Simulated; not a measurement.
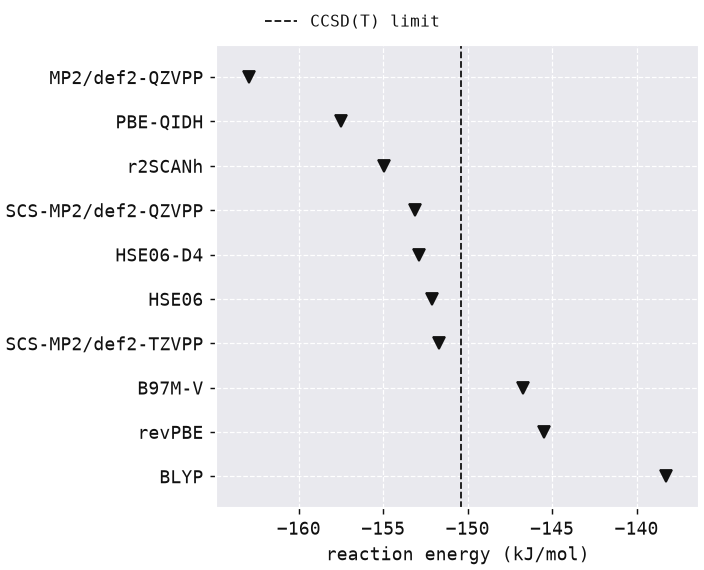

Electronic reaction energy of CH₆BClSi (B[SiH](C)Cl) + CH₃IO₂ (OC(O)I) → CH₄ClISi (C[SiH](Cl)I) + CH₅BO₂ (BC(O)O) (SMILES in brackets) at several levels (functionals in def2-TZVPP unless a basis is named), isolated molecules at PBE0-D4 triple-zeta geometries, minima by their frequencies, no zero-point or thermal terms. The line is frozen-core CCSD(T) at the basis limit (MP2 extrapolated from triple and quadruple zeta, plus CCSD(T) less MP2 in a smaller set). PBE-QIDH holds a correlation term that converges slowly with the basis, so part of the distance to the limit is basis error. No dispersion term is added to PBE-QIDH, r2SCANh, HSE06, revPBE and BLYP. The distance of MP2/def2-QZVPP, SCS-MP2/def2-QZVPP and SCS-MP2/def2-TZVPP to the limit includes basis error. Core potentials past Kr.

**What range do the values span, the line included?**

From −162.9 kJ/mol (MP2/def2-QZVPP) to −138.3 kJ/mol (BLYP).

**Give the values.**

```csv
level,kJ/mol,less CCSD(T) limit
MP2/def2-QZVPP,−162.9,−12.6
PBE-QIDH,−157.5,−7.1
r2SCANh,−155.0,−4.6
SCS-MP2/def2-QZVPP,−153.1,−2.8
HSE06-D4,−152.9,−2.5
HSE06,−152.1,−1.7
SCS-MP2/def2-TZVPP,−151.7,−1.3
B97M-V,−146.7,3.7
revPBE,−145.5,4.9
BLYP,−138.3,12.1
CCSD(T) limit,−150.4,0.0
```

Known limits of this run: outer-core shells are correlated without core-valence functions, which makes the correlated values less sure; spin-orbit coupling is left out, and with I it can shift these values.
